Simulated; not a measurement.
**ZrH2Cl4: molecular dynamics (part 1 of 4)**

The run: molecular dynamics of ZrH2Cl4. Method and program: RKS BLYP/def2-SVP.

It belongs to a series of runs on one base structure; here: dynamics from the highest image of the converged band. Figures and captions count atoms from 1; the log counts them from 0 in places.

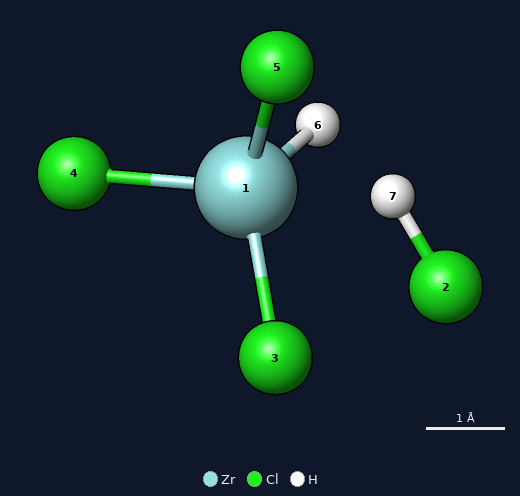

*The starting structure (ball-and-stick view, seen at a tilt; atoms are numbered from 1 in the order of the input). Sticks mark near contacts.*

Bond lengths as drawn: Cl–H 1.35 Å, Cl–Zr 2.34 to 2.36 Å and H–Zr 1.88 Å.

### The input
```yaml
crystal:
  periodic: [false, false, false]
  atoms:
    - { symbol: Zr, position_ang: [-0.41136, 0.0, -0.378222] }
    - { symbol: Cl, position_ang: [-0.273667, 0.0, 3.125266] }
    - { symbol: Cl, position_ang: [1.893424, 0.0, 0.135403] }
    - { symbol: Cl, position_ang: [-0.937593, 1.920272, -1.610446] }
    - { symbol: Cl, position_ang: [-0.937593, -1.920272, -1.610446] }
    - { symbol: H, position_ang: [-1.811087, 0.0, 0.881966] }
    - { symbol: H, position_ang: [-1.253424, 0.0, 2.19718] }
basis:
  gaussian: { orbitals: def2-SVP }
hamiltonian:
  xc: blyp
md:
  timestep: 0.5
  n_steps: 200
  ensemble: nve
  temperature: 100.0
  initial_velocities: maxwell_boltzmann
  seed: 6600
```

Machine: 4 threads of Arm Neoverse V1, 24 GiB of memory available, shared host.

Launched with:
```bash
dft run input.yaml --threads 4 --pin off --max-ram 5120MiB --backend cpu --events-out ev --progress --plain --runs-dir out
```

### Log
```
Engine: dft, aarch64-unknown-linux-gnu
Functional definition: BLYP
  parameter beta = 0.0042
  parameter a = 0.04918
  parameter b = 0.132
  parameter c = 0.2533
  parameter d = 0.349
  exchange = b88_x(beta = beta)
  correlation = lyp_c(a = a, b = b, c = c, d = d)
1174 factors; their error is unknown
mean field evaluation 1: about -51391.5522 eV, gradient 2.1e1 eV
mean field evaluation 2: about -51390.0342 eV, gradient 3.2e1 eV
mean field evaluation 4: about -51392.7587 eV, gradient 2.6e0 eV
mean field evaluation 8: about -51392.7180 eV, gradient 1.2e-1 eV
mean field evaluation 16: about -51392.7180 eV, gradient 6.2e-5 eV
mean field -51392.71801067 eV, -1888.6475516567 hartree, gradient 6.2e-5 eV, S^2 0.000000; 0 other end points of the search recorded, 0 dependent functions left out
the calculation of the forces begins
reference -51392.71845527 eV, -1888.6475679954 hartree; 41, 41 occupied and 72, 72 virtual orbitals, 1174 factors
md step     0: t =     0.00 fs  T =   100.0 K  F+E_penalty+E_count = -51392.71801067 eV  E_kin = 0.064630 eV  conserved = -51392.65338067 eV  (29 SCF iters)
these checks for a lower state are left out or cut short: starts, cluster_reference, orbital_swaps, neighbouring_geometries, increment
1174 factors; their error is unknown
mean field -51392.71779419 eV, -1888.6475437013 hartree, gradient 1.5e-5 eV, S^2 0.000000; 0 other end points of the search recorded, 0 dependent functions left out
the calculation of the forces begins
reference -51392.71823863 eV, -1888.6475600340 hartree; 41, 41 occupied and 72, 72 virtual orbitals, 1174 factors
md step     1: t =     0.50 fs  T =    99.7 K  F+E_penalty+E_count = -51392.71779419 eV  E_kin = 0.064414 eV  conserved = -51392.65338008 eV  (33 SCF iters)
[... from here on the SCF iterations and repeated set-up lines of each step are left out, up to the last step ...]
md step     2: t =     1.00 fs  T =    98.7 K  F+E_penalty+E_count = -51392.71719998 eV  E_kin = 0.063822 eV  conserved = -51392.65337840 eV  (33 SCF iters)
md step     3: t =     1.50 fs  T =    97.3 K  F+E_penalty+E_count = -51392.71626355 eV  E_kin = 0.062889 eV  conserved = -51392.65337480 eV  (33 SCF iters)
md step     4: t =     2.00 fs  T =    95.4 K  F+E_penalty+E_count = -51392.71504334 eV  E_kin = 0.061673 eV  conserved = -51392.65337017 eV  (33 SCF iters)
md step     5: t =     2.50 fs  T =    93.2 K  F+E_penalty+E_count = -51392.71361371 eV  E_kin = 0.060249 eV  conserved = -51392.65336515 eV  (33 SCF iters)
md step     6: t =     3.00 fs  T =    90.8 K  F+E_penalty+E_count = -51392.71205741 eV  E_kin = 0.058698 eV  conserved = -51392.65335973 eV  (33 SCF iters)
md step     7: t =     3.50 fs  T =    88.4 K  F+E_penalty+E_count = -51392.71045912 eV  E_kin = 0.057104 eV  conserved = -51392.65335490 eV  (25 SCF iters)
md step     8: t =     4.00 fs  T =    85.9 K  F+E_penalty+E_count = -51392.70889536 eV  E_kin = 0.055544 eV  conserved = -51392.65335103 eV  (25 SCF iters)
md step     9: t =     4.50 fs  T =    83.7 K  F+E_penalty+E_count = -51392.70742798 eV  E_kin = 0.054079 eV  conserved = -51392.65334877 eV  (25 SCF iters)
md step    10: t =     5.00 fs  T =    81.6 K  F+E_penalty+E_count = -51392.70609712 eV  E_kin = 0.052749 eV  conserved = -51392.65334768 eV  (25 SCF iters)
md step    11: t =     5.50 fs  T =    79.8 K  F+E_penalty+E_count = -51392.70492013 eV  E_kin = 0.051572 eV  conserved = -51392.65334824 eV  (25 SCF iters)
md step    12: t =     6.00 fs  T =    78.2 K  F+E_penalty+E_count = -51392.70388990 eV  E_kin = 0.050540 eV  conserved = -51392.65335015 eV  (25 SCF iters)
md step    13: t =     6.50 fs  T =    76.8 K  F+E_penalty+E_count = -51392.70297828 eV  E_kin = 0.049625 eV  conserved = -51392.65335293 eV  (25 SCF iters)
md step    14: t =     7.00 fs  T =    75.5 K  F+E_penalty+E_count = -51392.70214172 eV  E_kin = 0.048785 eV  conserved = -51392.65335639 eV  (33 SCF iters)
md step    15: t =     7.50 fs  T =    74.2 K  F+E_penalty+E_count = -51392.70132728 eV  E_kin = 0.047967 eV  conserved = -51392.65335981 eV  (33 SCF iters)
md step    16: t =     8.00 fs  T =    72.9 K  F+E_penalty+E_count = -51392.70048063 eV  E_kin = 0.047118 eV  conserved = -51392.65336267 eV  (33 SCF iters)
md step    17: t =     8.50 fs  T =    71.5 K  F+E_penalty+E_count = -51392.69955303 eV  E_kin = 0.046188 eV  conserved = -51392.65336492 eV  (33 SCF iters)
md step    18: t =     9.00 fs  T =    69.8 K  F+E_penalty+E_count = -51392.69850621 eV  E_kin = 0.045140 eV  conserved = -51392.65336639 eV  (32 SCF iters)
md step    19: t =     9.50 fs  T =    68.0 K  F+E_penalty+E_count = -51392.69731625 eV  E_kin = 0.043949 eV  conserved = -51392.65336712 eV  (29 SCF iters)
md step    20: t =    10.00 fs  T =    65.9 K  F+E_penalty+E_count = -51392.69597377 eV  E_kin = 0.042608 eV  conserved = -51392.65336608 eV  (33 SCF iters)
md step    21: t =    10.50 fs  T =    63.6 K  F+E_penalty+E_count = -51392.69448696 eV  E_kin = 0.041122 eV  conserved = -51392.65336472 eV  (33 SCF iters)
md step    22: t =    11.00 fs  T =    61.1 K  F+E_penalty+E_count = -51392.69287549 eV  E_kin = 0.039513 eV  conserved = -51392.65336286 eV  (33 SCF iters)
md step    23: t =    11.50 fs  T =    58.5 K  F+E_penalty+E_count = -51392.69116934 eV  E_kin = 0.037809 eV  conserved = -51392.65336051 eV  (33 SCF iters)
md step    24: t =    12.00 fs  T =    55.8 K  F+E_penalty+E_count = -51392.68940549 eV  E_kin = 0.036048 eV  conserved = -51392.65335796 eV  (33 SCF iters)
md step    25: t =    12.50 fs  T =    53.0 K  F+E_penalty+E_count = -51392.68762402 eV  E_kin = 0.034269 eV  conserved = -51392.65335542 eV  (33 SCF iters)
md step    26: t =    13.00 fs  T =    50.3 K  F+E_penalty+E_count = -51392.68586534 eV  E_kin = 0.032512 eV  conserved = -51392.65335317 eV  (25 SCF iters)
md step    27: t =    13.50 fs  T =    47.7 K  F+E_penalty+E_count = -51392.68416711 eV  E_kin = 0.030816 eV  conserved = -51392.65335106 eV  (25 SCF iters)
md step    28: t =    14.00 fs  T =    45.2 K  F+E_penalty+E_count = -51392.68256321 eV  E_kin = 0.029214 eV  conserved = -51392.65334930 eV  (25 SCF iters)
md step    29: t =    14.50 fs  T =    42.9 K  F+E_penalty+E_count = -51392.68108192 eV  E_kin = 0.027734 eV  conserved = -51392.65334793 eV  (25 SCF iters)
md step    30: t =    15.00 fs  T =    40.8 K  F+E_penalty+E_count = -51392.67974528 eV  E_kin = 0.026398 eV  conserved = -51392.65334698 eV  (25 SCF iters)
md step    31: t =    15.50 fs  T =    39.0 K  F+E_penalty+E_count = -51392.67856860 eV  E_kin = 0.025222 eV  conserved = -51392.65334646 eV  (24 SCF iters)
md step    32: t =    16.00 fs  T =    37.5 K  F+E_penalty+E_count = -51392.67756045 eV  E_kin = 0.024214 eV  conserved = -51392.65334650 eV  (24 SCF iters)
md step    33: t =    16.50 fs  T =    36.2 K  F+E_penalty+E_count = -51392.67672205 eV  E_kin = 0.023375 eV  conserved = -51392.65334683 eV  (24 SCF iters)
md step    34: t =    17.00 fs  T =    35.1 K  F+E_penalty+E_count = -51392.67604824 eV  E_kin = 0.022701 eV  conserved = -51392.65334757 eV  (25 SCF iters)
md step    35: t =    17.50 fs  T =    34.3 K  F+E_penalty+E_count = -51392.67552711 eV  E_kin = 0.022178 eV  conserved = -51392.65334869 eV  (25 SCF iters)
md step    36: t =    18.00 fs  T =    33.7 K  F+E_penalty+E_count = -51392.67514057 eV  E_kin = 0.021790 eV  conserved = -51392.65335017 eV  (25 SCF iters)
md step    37: t =    18.50 fs  T =    33.3 K  F+E_penalty+E_count = -51392.67486492 eV  E_kin = 0.021513 eV  conserved = -51392.65335195 eV  (25 SCF iters)
md step    38: t =    19.00 fs  T =    33.0 K  F+E_penalty+E_count = -51392.67467167 eV  E_kin = 0.021318 eV  conserved = -51392.65335396 eV  (25 SCF iters)
md step    39: t =    19.50 fs  T =    32.8 K  F+E_penalty+E_count = -51392.67452876 eV  E_kin = 0.021173 eV  conserved = -51392.65335610 eV  (25 SCF iters)
md step    40: t =    20.00 fs  T =    32.6 K  F+E_penalty+E_count = -51392.67440217 eV  E_kin = 0.021044 eV  conserved = -51392.65335828 eV  (25 SCF iters)
md step    41: t =    20.50 fs  T =    32.3 K  F+E_penalty+E_count = -51392.67425792 eV  E_kin = 0.020898 eV  conserved = -51392.65336028 eV  (29 SCF iters)
md step    42: t =    21.00 fs  T =    32.0 K  F+E_penalty+E_count = -51392.67406479 eV  E_kin = 0.020703 eV  conserved = -51392.65336194 eV  (33 SCF iters)
md step    43: t =    21.50 fs  T =    31.6 K  F+E_penalty+E_count = -51392.67379732 eV  E_kin = 0.020434 eV  conserved = -51392.65336305 eV  (33 SCF iters)
md step    44: t =    22.00 fs  T =    31.1 K  F+E_penalty+E_count = -51392.67343921 eV  E_kin = 0.020076 eV  conserved = -51392.65336349 eV  (33 SCF iters)
md step    45: t =    22.50 fs  T =    30.4 K  F+E_penalty+E_count = -51392.67298634 eV  E_kin = 0.019623 eV  conserved = -51392.65336288 eV  (33 SCF iters)
md step    46: t =    23.00 fs  T =    29.5 K  F+E_penalty+E_count = -51392.67245080 eV  E_kin = 0.019089 eV  conserved = -51392.65336177 eV  (33 SCF iters)
md step    47: t =    23.50 fs  T =    28.6 K  F+E_penalty+E_count = -51392.67186003 eV  E_kin = 0.018501 eV  conserved = -51392.65335897 eV  (25 SCF iters)
md step    48: t =    24.00 fs  T =    27.7 K  F+E_penalty+E_count = -51392.67126068 eV  E_kin = 0.017905 eV  conserved = -51392.65335519 eV  (24 SCF iters)
md step    49: t =    24.50 fs  T =    26.9 K  F+E_penalty+E_count = -51392.67071427 eV  E_kin = 0.017364 eV  conserved = -51392.65335069 eV  (25 SCF iters)
md step    50: t =    25.00 fs  T =    26.2 K  F+E_penalty+E_count = -51392.67029335 eV  E_kin = 0.016947 eV  conserved = -51392.65334591 eV  (24 SCF iters)
md step    51: t =    25.50 fs  T =    25.9 K  F+E_penalty+E_count = -51392.67007477 eV  E_kin = 0.016733 eV  conserved = -51392.65334161 eV  (25 SCF iters)
md step    52: t =    26.00 fs  T =    26.0 K  F+E_penalty+E_count = -51392.67013007 eV  E_kin = 0.016792 eV  conserved = -51392.65333796 eV  (25 SCF iters)
md step    53: t =    26.50 fs  T =    26.6 K  F+E_penalty+E_count = -51392.67051735 eV  E_kin = 0.017182 eV  conserved = -51392.65333573 eV  (25 SCF iters)
md step    54: t =    27.00 fs  T =    27.8 K  F+E_penalty+E_count = -51392.67127188 eV  E_kin = 0.017937 eV  conserved = -51392.65333532 eV  (23 SCF iters)
md step    55: t =    27.50 fs  T =    29.5 K  F+E_penalty+E_count = -51392.67240005 eV  E_kin = 0.019063 eV  conserved = -51392.65333688 eV  (24 SCF iters)
md step    56: t =    28.00 fs  T =    31.8 K  F+E_penalty+E_count = -51392.67387703 eV  E_kin = 0.020537 eV  conserved = -51392.65334029 eV  (23 SCF iters)
md step    57: t =    28.50 fs  T =    34.5 K  F+E_penalty+E_count = -51392.67564809 eV  E_kin = 0.022303 eV  conserved = -51392.65334472 eV  (25 SCF iters)
md step    58: t =    29.00 fs  T =    37.6 K  F+E_penalty+E_count = -51392.67763653 eV  E_kin = 0.024286 eV  conserved = -51392.65335054 eV  (25 SCF iters)
md step    59: t =    29.50 fs  T =    40.8 K  F+E_penalty+E_count = -51392.67974986 eV  E_kin = 0.026393 eV  conserved = -51392.65335654 eV  (25 SCF iters)
md step    60: t =    30.00 fs  T =    44.1 K  F+E_penalty+E_count = -51392.68189257 eV  E_kin = 0.028530 eV  conserved = -51392.65336214 eV  (25 SCF iters)
md step    61: t =    30.50 fs  T =    47.4 K  F+E_penalty+E_count = -51392.68397590 eV  E_kin = 0.030609 eV  conserved = -51392.65336683 eV  (25 SCF iters)
md step    62: t =    31.00 fs  T =    50.4 K  F+E_penalty+E_count = -51392.68592573 eV  E_kin = 0.032556 eV  conserved = -51392.65336946 eV  (33 SCF iters)
md step    63: t =    31.50 fs  T =    53.1 K  F+E_penalty+E_count = -51392.68769123 eV  E_kin = 0.034320 eV  conserved = -51392.65337117 eV  (29 SCF iters)
md step    64: t =    32.00 fs  T =    55.5 K  F+E_penalty+E_count = -51392.68924342 eV  E_kin = 0.035872 eV  conserved = -51392.65337133 eV  (33 SCF iters)
md step    65: t =    32.50 fs  T =    57.6 K  F+E_penalty+E_count = -51392.69057743 eV  E_kin = 0.037207 eV  conserved = -51392.65337032 eV  (33 SCF iters)
md step    66: t =    33.00 fs  T =    59.3 K  F+E_penalty+E_count = -51392.69170801 eV  E_kin = 0.038340 eV  conserved = -51392.65336810 eV  (33 SCF iters)
md step    67: t =    33.50 fs  T =    60.8 K  F+E_penalty+E_count = -51392.69266607 eV  E_kin = 0.039301 eV  conserved = -51392.65336554 eV  (32 SCF iters)
md step    68: t =    34.00 fs  T =    62.1 K  F+E_penalty+E_count = -51392.69349132 eV  E_kin = 0.040129 eV  conserved = -51392.65336270 eV  (25 SCF iters)
md step    69: t =    34.50 fs  T =    63.2 K  F+E_penalty+E_count = -51392.69422770 eV  E_kin = 0.040868 eV  conserved = -51392.65336001 eV  (25 SCF iters)
md step    70: t =    35.00 fs  T =    64.3 K  F+E_penalty+E_count = -51392.69491755 eV  E_kin = 0.041560 eV  conserved = -51392.65335768 eV  (25 SCF iters)
md step    71: t =    35.50 fs  T =    65.4 K  F+E_penalty+E_count = -51392.69559743 eV  E_kin = 0.042242 eV  conserved = -51392.65335579 eV  (25 SCF iters)
md step    72: t =    36.00 fs  T =    66.4 K  F+E_penalty+E_count = -51392.69629541 eV  E_kin = 0.042941 eV  conserved = -51392.65335469 eV  (25 SCF iters)
md step    73: t =    36.50 fs  T =    67.6 K  F+E_penalty+E_count = -51392.69702874 eV  E_kin = 0.043674 eV  conserved = -51392.65335443 eV  (25 SCF iters)
md step    74: t =    37.00 fs  T =    68.8 K  F+E_penalty+E_count = -51392.69780327 eV  E_kin = 0.044449 eV  conserved = -51392.65335467 eV  (25 SCF iters)
md step    75: t =    37.50 fs  T =    70.0 K  F+E_penalty+E_count = -51392.69861490 eV  E_kin = 0.045259 eV  conserved = -51392.65335541 eV  (25 SCF iters)
md step    76: t =    38.00 fs  T =    71.3 K  F+E_penalty+E_count = -51392.69945091 eV  E_kin = 0.046094 eV  conserved = -51392.65335659 eV  (25 SCF iters)
md step    77: t =    38.50 fs  T =    72.6 K  F+E_penalty+E_count = -51392.70029204 eV  E_kin = 0.046934 eV  conserved = -51392.65335789 eV  (25 SCF iters)
md step    78: t =    39.00 fs  T =    73.9 K  F+E_penalty+E_count = -51392.70111586 eV  E_kin = 0.047756 eV  conserved = -51392.65335937 eV  (25 SCF iters)
md step    79: t =    39.50 fs  T =    75.1 K  F+E_penalty+E_count = -51392.70189852 eV  E_kin = 0.048538 eV  conserved = -51392.65336080 eV  (33 SCF iters)
md step    80: t =    40.00 fs  T =    76.2 K  F+E_penalty+E_count = -51392.70261711 eV  E_kin = 0.049255 eV  conserved = -51392.65336194 eV  (33 SCF iters)
md step    81: t =    40.50 fs  T =    77.2 K  F+E_penalty+E_count = -51392.70325128 eV  E_kin = 0.049888 eV  conserved = -51392.65336310 eV  (33 SCF iters)
md step    82: t =    41.00 fs  T =    78.0 K  F+E_penalty+E_count = -51392.70378240 eV  E_kin = 0.050418 eV  conserved = -51392.65336417 eV  (32 SCF iters)
md step    83: t =    41.50 fs  T =    78.6 K  F+E_penalty+E_count = -51392.70419343 eV  E_kin = 0.050828 eV  conserved = -51392.65336523 eV  (32 SCF iters)
md step    84: t =    42.00 fs  T =    79.1 K  F+E_penalty+E_count = -51392.70446757 eV  E_kin = 0.051101 eV  conserved = -51392.65336636 eV  (29 SCF iters)
md step    85: t =    42.50 fs  T =    79.3 K  F+E_penalty+E_count = -51392.70458710 eV  E_kin = 0.051220 eV  conserved = -51392.65336744 eV  (32 SCF iters)
md step    86: t =    43.00 fs  T =    79.2 K  F+E_penalty+E_count = -51392.70453371 eV  E_kin = 0.051165 eV  conserved = -51392.65336861 eV  (32 SCF iters)
md step    87: t =    43.50 fs  T =    78.8 K  F+E_penalty+E_count = -51392.70428981 eV  E_kin = 0.050920 eV  conserved = -51392.65337015 eV  (33 SCF iters)
md step    88: t =    44.00 fs  T =    78.1 K  F+E_penalty+E_count = -51392.70383944 eV  E_kin = 0.050469 eV  conserved = -51392.65337037 eV  (33 SCF iters)
md step    89: t =    44.50 fs  T =    77.1 K  F+E_penalty+E_count = -51392.70317701 eV  E_kin = 0.049807 eV  conserved = -51392.65337007 eV  (33 SCF iters)
md step    90: t =    45.00 fs  T =    75.7 K  F+E_penalty+E_count = -51392.70230833 eV  E_kin = 0.048940 eV  conserved = -51392.65336870 eV  (33 SCF iters)
md step    91: t =    45.50 fs  T =    74.1 K  F+E_penalty+E_count = -51392.70125665 eV  E_kin = 0.047890 eV  conserved = -51392.65336637 eV  (33 SCF iters)
md step    92: t =    46.00 fs  T =    72.3 K  F+E_penalty+E_count = -51392.70006340 eV  E_kin = 0.046701 eV  conserved = -51392.65336265 eV  (33 SCF iters)
md step    93: t =    46.50 fs  T =    70.3 K  F+E_penalty+E_count = -51392.69878863 eV  E_kin = 0.045431 eV  conserved = -51392.65335806 eV  (33 SCF iters)
md step    94: t =    47.00 fs  T =    68.3 K  F+E_penalty+E_count = -51392.69750552 eV  E_kin = 0.044152 eV  conserved = -51392.65335310 eV  (25 SCF iters)
md step    95: t =    47.50 fs  T =    66.4 K  F+E_penalty+E_count = -51392.69629299 eV  E_kin = 0.042945 eV  conserved = -51392.65334848 eV  (25 SCF iters)
md step    96: t =    48.00 fs  T =    64.8 K  F+E_penalty+E_count = -51392.69522547 eV  E_kin = 0.041881 eV  conserved = -51392.65334469 eV  (25 SCF iters)
md step    97: t =    48.50 fs  T =    63.5 K  F+E_penalty+E_count = -51392.69436309 eV  E_kin = 0.041021 eV  conserved = -51392.65334239 eV  (25 SCF iters)
md step    98: t =    49.00 fs  T =    62.5 K  F+E_penalty+E_count = -51392.69374210 eV  E_kin = 0.040400 eV  conserved = -51392.65334199 eV  (24 SCF iters)
md step    99: t =    49.50 fs  T =    61.9 K  F+E_penalty+E_count = -51392.69336870 eV  E_kin = 0.040025 eV  conserved = -51392.65334363 eV  (25 SCF iters)
md step   100: t =    50.00 fs  T =    61.7 K  F+E_penalty+E_count = -51392.69321673 eV  E_kin = 0.039870 eV  conserved = -51392.65334717 eV  (25 SCF iters)
md step   101: t =    50.50 fs  T =    61.7 K  F+E_penalty+E_count = -51392.69322997 eV  E_kin = 0.039878 eV  conserved = -51392.65335218 eV  (26 SCF iters)
md step   102: t =    51.00 fs  T =    61.8 K  F+E_penalty+E_count = -51392.69332866 eV  E_kin = 0.039971 eV  conserved = -51392.65335805 eV  (25 SCF iters)
md step   103: t =    51.50 fs  T =    62.0 K  F+E_penalty+E_count = -51392.69341935 eV  E_kin = 0.040055 eV  conserved = -51392.65336402 eV  (33 SCF iters)
md step   104: t =    52.00 fs  T =    61.9 K  F+E_penalty+E_count = -51392.69340672 eV  E_kin = 0.040037 eV  conserved = -51392.65336933 eV  (29 SCF iters)
md step   105: t =    52.50 fs  T =    61.6 K  F+E_penalty+E_count = -51392.69320537 eV  E_kin = 0.039832 eV  conserved = -51392.65337315 eV  (33 SCF iters)
md step   106: t =    53.00 fs  T =    60.9 K  F+E_penalty+E_count = -51392.69275094 eV  E_kin = 0.039376 eV  conserved = -51392.65337539 eV  (33 SCF iters)
```

The BLYP/def2-SVP dynamics run behind this (7 atoms in its input) took 5.8 min (wall time) on 4 threads of Arm Neoverse V1. The machine was shared, so the time is rough. The program was a development build.
